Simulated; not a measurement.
H4O4Ti

Input file:

```
crystal:
  periodic: [false, false, false]
  atoms:
    - {symbol: Ti, position_ang: [-0.062532, 0.307048, -0.068815]}
    - {symbol: O, position_ang: [-1.102369, -1.397741, -0.968896]}
    - {symbol: O, position_ang: [-0.087352, 1.605776, 1.122331]}
    - {symbol: O, position_ang: [-1.417572, -0.906563, 0.375938]}
    - {symbol: O, position_ang: [1.505970, -0.578425, -0.139983]}
    - {symbol: H, position_ang: [-0.516002, -2.167619, -0.773760]}
    - {symbol: H, position_ang: [-0.279074, 1.168344, -1.536248]}
    - {symbol: H, position_ang: [2.354932, -0.334484, 0.268830]}
    - {symbol: H, position_ang: [-0.396000, 2.303673, 1.720603]}
basis:
  gaussian: {orbitals: def2-TZVP, initial_orbitals: start.molden}
hamiltonian: {xc: pbe0, dispersion: d4}
scf: {omitted_lower_state_checks: [starts]}
output: {forces: true, orbitals: {seedname: orbitals}}
```

Launched as:

```sh
dft run in.yaml --threads 2 --pin off --events-out ev --progress --plain --max-ram 4352MiB
```

Geometry: PBE-D4/def2-SVP; not at a stationary point (largest force 1.0 eV/Å).

Computed with an electronic-structure code, RKS PBE0-D4/def2-TZVP.

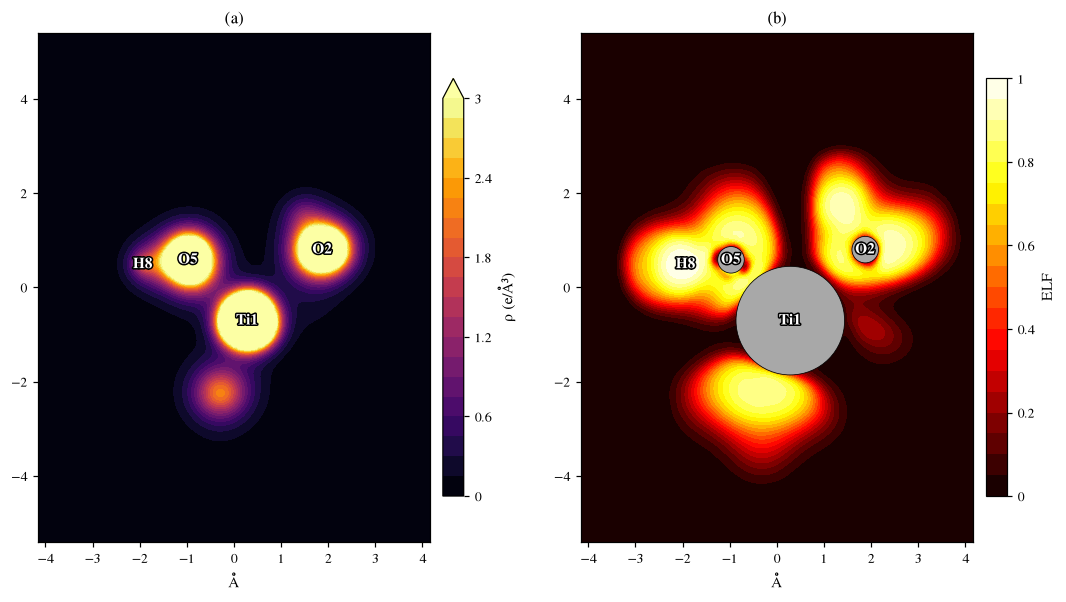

Figure 1. (a) electron density; (b) electron localisation function on the plane of atoms O2, Ti1 and O5. Grey discs cover the atomic cores in the ELF map.

Describe what can be read from this map.

The section cuts through Ti, O and H sites.
O–H (0.97 Å): ρ is about 3.6 e/Å³ halfway; the ELF climbs to about 1 towards the hydrogen, as it does in any bond to H (a covalent bond by its length).
Ti–O (1.80 Å): the density is about 1 e/Å³ at the midpoint; the ELF peaks at about 0.85 in the valence shell of O, 0.6 Å from its nucleus, and is about 0.25 at the midpoint.

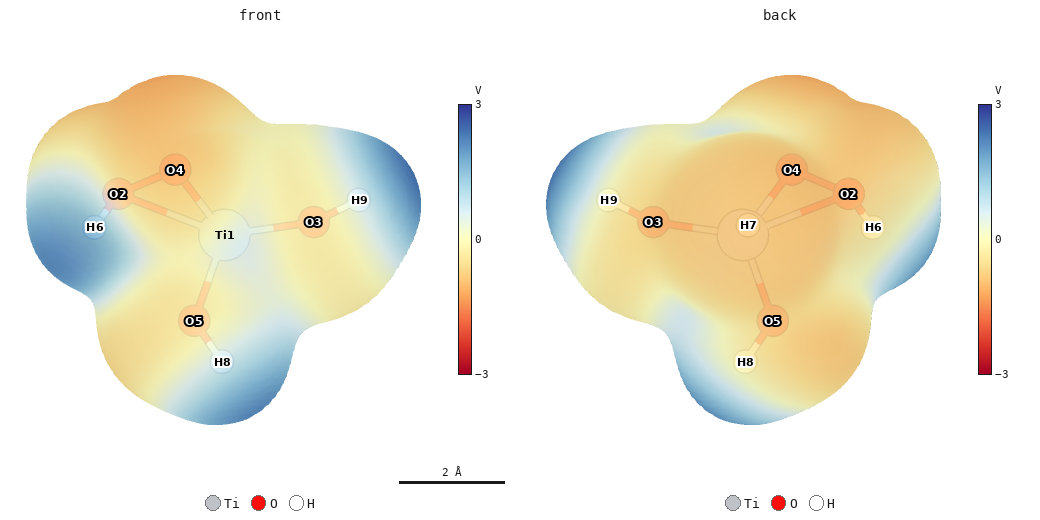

Figure 2. The electrostatic potential painted on the density surface at 0.001 e/bohr³, seen from the front and from behind; the colour scale runs from red (negative) to blue (positive).

Which sites attract a positive test charge, and which a negative one?

A positive charge is drawn to the negative regions and a negative charge to the positive ones. The most negative region (about −1.2 V) lies over O4, the most positive (about +2.3 V) over H9. O4 is a likely acceptor of a hydrogen bond.

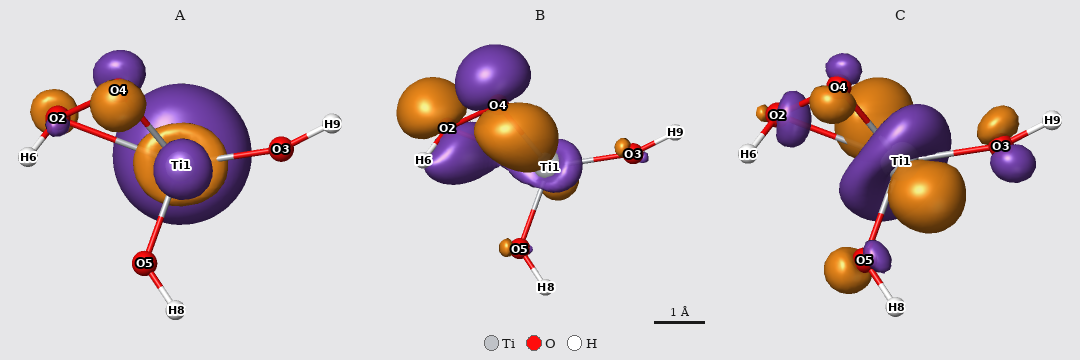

Figure 3. Three frontier orbitals at ±0.15 Å⁻³ᐟ² (orange and purple are the two phases), in no order.

Which picture is the HOMO−1, the HOMO and the LUMO?

B is the HOMO−1 (−8.83 eV). By Hirshfeld shares it lies mainly on O4 (about 45 %), O2 (about 35 %) and Ti1 (about 15 %); π-antibonding (π*) across O4–O2. A is the HOMO (−7.98 eV). By Hirshfeld shares it lies mainly on H7 (about 50 %), Ti1 (about 40 %) and O4 (about 5 %). C is the LUMO (−1.57 eV). Its weight (Hirshfeld) is mainly on Ti1 (about 75 %).

What is the HOMO–LUMO gap?

6.41 eV between the orbital energies.

Time and hardware: the PBE0-D4/def2-TZVP single point behind this (9 atoms in its input) needed 6.5 s on 2 threads of Arm Neoverse V1. The host was shared, so the time is rough. The program was a development build.
